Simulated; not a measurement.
## Run report: Ge, single-point calculation

Ge (2 atoms in the cell), computed with DFT HSE06, scalar-relativistic, plane waves, PAW, no spin polarisation (unnamed code).

The structure was built on a prototype by a generator; it need not be a known phase. Figures and captions count atoms from 1; the log counts them from 0 in places.

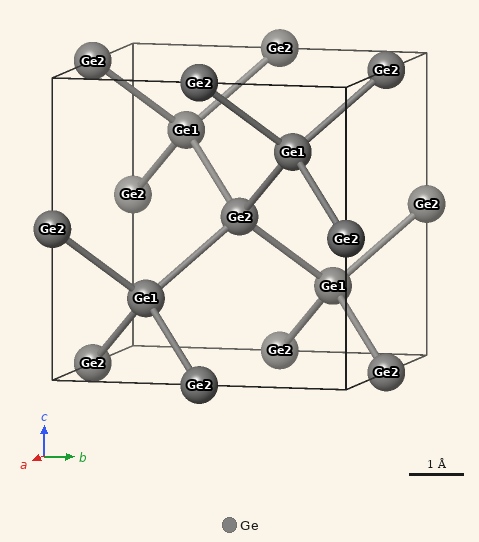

The structure (ball-and-stick view of the cell 4 times as large as that of the calculation, set on its symmetry axes, seen slightly off an axis; atoms are numbered from 1 in the order of the input).

The input
```yaml
crystal:
  lattice:
    - [0.0, 2.8378823302, 2.8378823302]
    - [2.8378823302, 0.0, 2.8378823302]
    - [2.8378823302, 2.8378823302, 0.0]
  atoms:
    - { symbol: Ge, position: [0.75, 0.75, 0.75] }
    - { symbol: Ge, position: [0.5, 0.5, 0.5] }
basis:
  ecutwfc: 420
kpoints:
  mp_grid: { grid: [6, 6, 6] }
  band_path:
    path:
      - [0.0, 0.0, 0.0]
      - [0.5, 0.0, 0.5]
      - [0.625, 0.25, 0.625]
      - [0.375, 0.375, 0.75]
      - [0.5, 0.5, 0.5]
      - [0.5, 0.25, 0.75]
    npoints: 1
hamiltonian:
  xc: hse06
scf:
  occupations: { method: gaussian, width: 0.1 }
  n_extra_bands: 4
output:
  eigenvalues: true
  write_density: true
  write_potential: true
  elf: true
  volumetric_format: npy
```

Run on 2 threads of Arm Neoverse V1, 112 GiB of memory available, shared host.

Launched with:
```bash
dft run input.yaml --threads 2 --pin off --max-ram 5120MiB --backend cpu --events-out ev --progress --plain --runs-dir out
```

What the program printed
```
scf.n_extra_bands = 4 over 14 filled bands (N_el = 28.0): the run solves 18 bands
Engine: dft, aarch64-unknown-linux-gnu
Pseudopotentials: kind: paw
Pseudopotential: Ge, paw, valence charge 14, recommended cutoff 420 eV (normal), Ge.paw
Functional definition: HSE06
  parameter a = 0.25
  parameter omega = 0.11/bohr
  exchange = pbe_x - a*pbe_x_sr(omega) + a*exact_x_sr(omega)
  correlation = pbe_c
Crystal: 2 atoms, lattice volume = 45.710 Å³
Basis set: ecut = 420 eV, 893 PW (Γ)
Bands: 18, of which v1, the nominal top of the filled ones, is band 14 counted from 1 (13 counted from 0)
Symmetry: 48 space group operations
Space group: Fd-3m (ITA 227), of the structure as read, at distance tolerance 3.6e-5 Å
k-points: 16 of 216
Non-local potential: Ge, projectors of the file, l = 0: 2, l = 1: 2, l = 2: 3, l = 3: 1
PAW form: soft (Blöchl's): semilocal exchange-correlation on the pseudo side does not see the compensation charge
PAW frozen core: Ge, regenerated for the run's functional, and the local potential with it (the file was generated under x = pbe(κ = 0.804, μ = 0.2195149727645171), c = pbe(β = 0.06672455060314922))
PAW one-centre angular grid: Ge, 590 points (default); XC on 64 Gauss nodes
Initial density: superposition of atomic densities (neutral atoms: chi_scale 0, normalization atom), corrected by the library's trained network
Initial wavefunctions: pseudopotential atomic-orbital guess
Functional: x = pbe(κ = 0.804, μ = 0.2195149727645171), c = pbe(β = 0.06672455060314922), warm-up for x = pbe(κ = 0.804, μ = 0.2195149727645171) + 0.25 (exact − pbe) at short range (hse, ω = 0.20786987370883472 Å⁻¹), c = pbe(β = 0.06672455060314922); HSE06 as pw.x's `hse` composes it (authors' and Libxc's form: `xc: wpbeh`)
SCF iter   1: F=—  HF=-8589.905957 eV  |F-HF|=—  |Δ(HF+E_count)|=         —  Δρ=7.84e-4  dr2=2.83e-4  ethr=1.77e-3  ⟨swp⟩=5.8  Hψ=1079  notcnv=0
preconditioner: auto → none  [insulator: Δε(μ)=0.155 eV  Ē_g=23.383 eV  σ=0.100 eV  W_gap=0.62  n_scr=14 (ndim 8)  ℏωp=29.1 eV  f_vac=0.077  D(μ)=0.22/eV (n_scr^D=0)]
SCF iter   2: F=—  HF=-8589.906370 eV  |F-HF|=—  |Δ(HF+E_count)|=   4.14e-4  Δρ=3.76e-4  dr2=5.65e-5  ethr=1.01e-6  ⟨swp⟩=3.6  Hψ=759  notcnv=0
iter 3 solved again at ethr=6.60e-9 eV; its pass at ethr=2.02e-7 eV (dr2=1.85e-6 eV) is discarded
SCF iter   3: F=—  HF=-8589.906447 eV  |F-HF|=—  |Δ(HF+E_count)|=   7.70e-5  Δρ=9.50e-5  dr2=2.04e-6  ethr=6.60e-9  ⟨swp⟩=3.2  Hψ=1255  notcnv=0
SCF iter   4: F=—  HF=-8589.906449 eV  |F-HF|=—  |Δ(HF+E_count)|=   1.33e-6  Δρ=2.37e-5  dr2=1.48e-7  ethr=6.60e-9  ⟨swp⟩=3.0  Hψ=740  notcnv=0
SCF iter   5: F=—  HF=-8589.906449 eV  |F-HF|=—  |Δ(HF+E_count)|=   5.61e-7  Δρ=2.83e-6  dr2=2.41e-9  ethr=5.30e-10  ⟨swp⟩=3.4  Hψ=587  notcnv=0
SCF iter   6: F=-8589.906449 eV  HF=-8589.906449 eV  |F-HF|=1.29e-10  |Δ(HF+E_count)|=   9.83e-9  Δρ=6.39e-7  dr2=1.12e-10  ethr=8.59e-12  ⟨swp⟩=4.0  Hψ=881  notcnv=0
SCF 1 converged in 6 iterations: F = -8589.906449 eV  dr2 = 1.12e-10
  greatest PAW one-centre occupation: 0.998 electrons in one spin orbital (limit 2), on the Ge atom at site 1 (counted from 0), in its partial waves of l = 2
Initial density: handed on by an earlier stage of this run
Initial wavefunctions: those handed on with the density
Functional: x = pbe(κ = 0.804, μ = 0.2195149727645171) + 0.25 (exact − pbe) at short range (hse, ω = 0.20786987370883472 Å⁻¹), c = pbe(β = 0.06672455060314922); HSE06 as pw.x's `hse` composes it (authors' and Libxc's form: `xc: wpbeh`)
Exchange kernel: α = 0.2500, screened, ω = 0.2079 Å⁻¹, Wigner–Seitz truncation, v(0) = 1046.6481 eV·Å³, q-mesh 6×6×6, nearest image of the exchange supercell L = 24.08 Å, pair-density grid 20×20×20, without the augmentation charges, whose exchange is taken in its separable form by FFT convolution over the k-point mesh (sized by the pseudopotential files, 24×24×24 at the most), smooth part of the exact exchange by density-matrix convolution
Frozen-core exchange: fock
iter 1 solved again at ethr=4.67e-5 eV; its pass at ethr=1.00e-1 eV (dr2=1.31e-2 eV) is discarded
SCF iter   1: F=—  HF=-8591.684750 eV  |F-HF|=—  |Δ(HF+E_count)|=         —  Δρ=1.25e-2  dr2=2.30e-2  ethr=4.67e-5  ⟨swp⟩=4.4  Hψ=1680  notcnv=0
eigensolver tolerance schedule calibrated: the retry pair's looser diagonalisation under-reported the residual by θ = 0.37 (0.11/decade); ethr = c·dr2/N_el runs at the constant in force after the calibration composes with the one it found (an armed cap, an earlier calibration), c = 7.9e-2
preconditioner: auto → none  [insulator: Δε(μ)=0.618 eV  Ē_g=26.787 eV  σ=0.100 eV  W_gap=1.00  n_scr=14 (ndim 8)  ℏωp=29.1 eV  f_vac=0.070  D(μ)=0.00/eV (n_scr^D=0)]
SCF iter   2: F=—  HF=-8591.666158 eV  |F-HF|=—  |Δ(HF+E_count)|=   1.86e-2  Δρ=3.47e-3  dr2=2.46e-3  ethr=4.67e-5  ⟨swp⟩=3.0  Hψ=796  notcnv=0
SCF iter   3: F=—  HF=-8591.675073 eV  |F-HF|=—  |Δ(HF+E_count)|=   8.92e-3  Δρ=2.82e-3  dr2=1.02e-3  ethr=4.79e-6  ⟨swp⟩=4.0  Hψ=779  notcnv=0
SCF iter   4: F=—  HF=-8591.674904 eV  |F-HF|=—  |Δ(HF+E_count)|=   1.69e-4  Δρ=1.05e-3  dr2=1.75e-4  ethr=2.79e-6  ⟨swp⟩=2.0  Hψ=513  notcnv=0
SCF iter   5: F=—  HF=-8591.674896 eV  |F-HF|=—  |Δ(HF+E_count)|=   7.61e-6  Δρ=3.88e-5  dr2=1.08e-5  ethr=3.95e-7  ⟨swp⟩=2.2  Hψ=524  notcnv=0
SCF iter   6: F=-8591.675012 eV  HF=-8591.675015 eV  |F-HF|=2.72e-6  |Δ(HF+E_count)|=   1.19e-4  Δρ=1.09e-4  dr2=2.12e-6  ethr=6.32e-10  ⟨swp⟩=5.1  Hψ=1156  notcnv=0
SCF 2 stopped early in 6 iterations: F = -8591.675012 eV  dr2 = 2.12e-6
hybrid outer 1: dexx = +1.089e-2 eV, tail = 7.05e-5 eV
Exchange kernel: α = 0.2500, screened, ω = 0.2079 Å⁻¹, Wigner–Seitz truncation, v(0) = 1046.6481 eV·Å³, q-mesh 6×6×6, nearest image of the exchange supercell L = 24.08 Å, pair-density grid 20×20×20, without the augmentation charges, whose exchange is taken in its separable form by FFT convolution over the k-point mesh (sized by the pseudopotential files, 24×24×24 at the most), smooth part of the exact exchange by density-matrix convolution
Frozen-core exchange: fock
SCF iter   1: F=—  HF=-8591.675559 eV  |F-HF|=—  |Δ(HF+E_count)|=         —  Δρ=1.08e-4  dr2=2.62e-6  ethr=1.26e-6  ⟨swp⟩=3.4  Hψ=607  notcnv=0
preconditioner: auto → none  [insulator: Δε(μ)=0.767 eV  Ē_g=26.578 eV  σ=0.100 eV  W_gap=1.00  n_scr=14 (ndim 8)  ℏωp=29.1 eV  f_vac=0.070  D(μ)=0.00/eV (n_scr^D=0)]
iter 2 solved again at ethr=2.88e-10 eV; its pass at ethr=6.81e-9 eV (dr2=8.06e-8 eV) is discarded
SCF iter   2: F=—  HF=-8591.675559 eV  |F-HF|=—  |Δ(HF+E_count)|=   2.29e-7  Δρ=1.63e-5  dr2=1.91e-7  ethr=2.88e-10  ⟨swp⟩=2.2  Hψ=1312  notcnv=0  defer=1
SCF iter   3: F=-8591.675560 eV  HF=-8591.675560 eV  |F-HF|=1.04e-8  |Δ(HF+E_count)|=   7.76e-7  Δρ=6.16e-6  dr2=8.54e-9  ethr=2.86e-10  ⟨swp⟩=4.1  Hψ=786  notcnv=0
SCF 3 converged in 3 iterations: F = -8591.675560 eV  dr2 = 8.54e-9
```

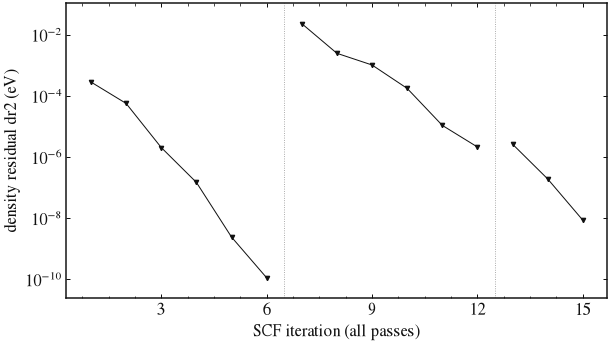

Convergence of the self-consistent field: density residual dr2 against the SCF iteration. The run starts with a semilocal functional; after that each stretch between dotted lines is one SCF of the hybrid functional between two exact rebuilds of the exchange operator by the outer loop. Early passes are stopped at a loose threshold. The passes take 6, 6 and 3 iterations.

```
hybrid outer 2: dexx = +9.718e-7 eV, tail = 6.04e-8 eV, Δε = 4.76e-3 eV (about 2.33e-4 eV left of the loop's levels)
NSCF: frozen V_eff on 6 k-points
hybrid SCF converged: 2 outer / 9 inner (+6 warm-up), last move |dexx| = 9.72e-7 eV, tail = 6.04e-8 eV
Stability not checked: this state was not tested for a lower state beside it, because the functional holds exact exchange (a hybrid, or Hartree-Fock), whose exchange loop this test does not read (fock_operator; see scf.lower_state_search)
Free energy (F): -8591.675560 eV
Frozen-core exchange: fock
Harris-Foulkes:  -8591.675560 eV  (|F-HF|=1.04e-8)
Internal energy: -8591.675560 eV  (E = F + TS)
E sigma→0 (E₀):  -8591.675560 eV
Fermi energy:    8.516976 eV
--- Per-component energies (eV) ---
  E_band       = -377.211552
  E_kinetic    = 221.049112
  E_local      = -4959.337704  (includes V_loc(G=0)·N_el)
  E_nonlocal   = 839.344992
  E_hartree    = 2180.158810
  E_xc         = -121.585980
  E_vxc        = -103.721282  (∫ρ·V_xc dr)
  E_exx        = -109.012927  (= α·E_x^exact, valence–valence)
  E_paw        = -3962.922959  (= ΣΔE_a)
  E_vpaw       = -516.837707  (= ΣTr[D̂ρ^β])
  E_aug_tail   = 0.000829  (compensation charges beyond the density's cutoff)
  E_ewald      = -2678.638985
  E_core_change = -0.730747  (= ΣΔE_core)
  E_smearing   = -0.000000  (= −TS)
  E_closure    = -0.000000  (closes the sum)
  Σ components = -8591.675560   (vs F -8591.675560, Δ=0.00e0)
--- Band table (eV; the first three rows and the last of 16) ---
  k-point 0: bands = ["-19.8040", "-19.8040", "-19.8040", "-19.7667", "-19.7667", "-19.5642", "-19.5642", "-19.5642", "-19.5474", "-19.5474", "-5.8402", "8.1346", "8.1346", "8.1346", "8.9026", "11.3389", "11.3389", "11.3389"]
  k-point 1: bands = ["-19.8156", "-19.8156", "-19.7999", "-19.7499", "-19.7499", "-19.5789", "-19.5789", "-19.5687", "-19.5356", "-19.5356", "-5.4701", "4.8559", "7.5928", "7.5928", "9.7404", "12.0649", "12.0649", "13.0414"]
  k-point 2: bands = ["-19.8259", "-19.8259", "-19.7915", "-19.7311", "-19.7311", "-19.5916", "-19.5916", "-19.5780", "-19.5267", "-19.5267", "-4.4416", "1.5723", "6.8907", "6.8907", "9.1497", "12.6209", "12.6209", "16.0898"]
  k-point 15: bands = ["-19.8484", "-19.8484", "-19.7240", "-19.7240", "-19.6584", "-19.6584", "-19.6232", "-19.6232", "-19.5013", "-19.5013", "-1.4561", "-1.4561", "4.1261", "4.1261", "11.4754", "11.4754", "15.6049", "15.6049"]
```

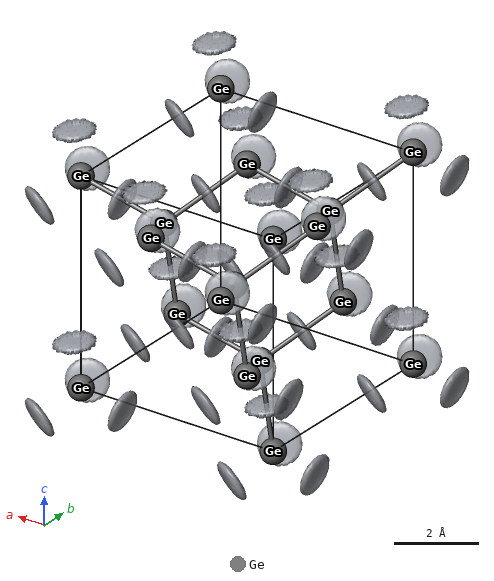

Isosurface of the electron localisation function at 0.75 (grey), seen at an oblique angle. Only the valence region is drawn (cores and ρ < 0.01 e/Å³ removed). Sticks mark near contacts. The outline is the cell set on symmetry axes. The ELF exceeds this value in 16 regions between bonded Ge–Ge atoms (shared pairs), counted in one cell of 8 atoms. Along the contacts the grid gives the following. Ge–Ge (2.46 Å): the ELF peaks at about 0.80 between the atoms, as expected for localised, shared-pair bonding. The fields are those of the smooth PAW valence density.

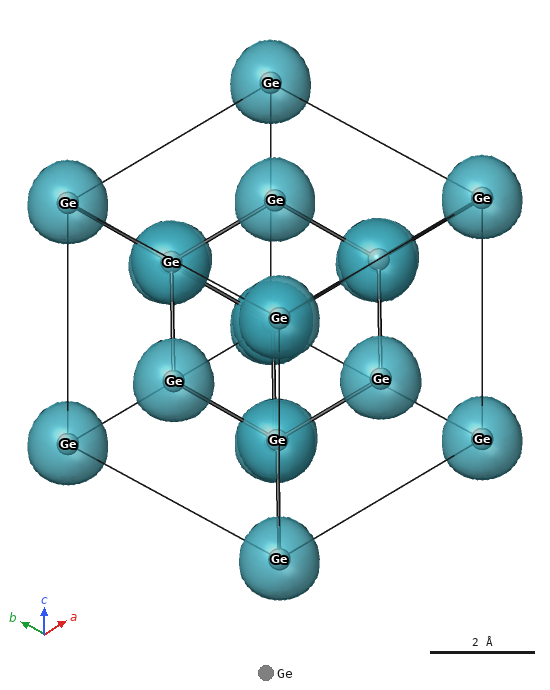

Isosurface of the valence charge density (pseudo) at 0.8 e/Å³ (cyan), seen at an oblique angle. Sticks mark near contacts. The outline is the cell set on symmetry axes. At this value the density breaks into separate islands; it holds about 70 % of the electrons treated as valence (semicore included). It is pinched off along the Ge–Ge (2.46 Å) contacts. On the grid the lowest density along these lines, outside the cores, is 0.52 e/Å³ (Ge–Ge, 2.46 Å).

Results in brief

```tsv
quantity	value
outcome	converged
space group (tolerance 0.01 Å)	Fd-3m (227)
electrons treated	28
free energy	−8591.6756 eV
Fermi energy	8.517 eV
gap on the k-point mesh	0.77 eV
gap on the band path	0.77 eV
wall time	58 s (CPU time 1.9 min)
peak memory	1.2 GiB
```
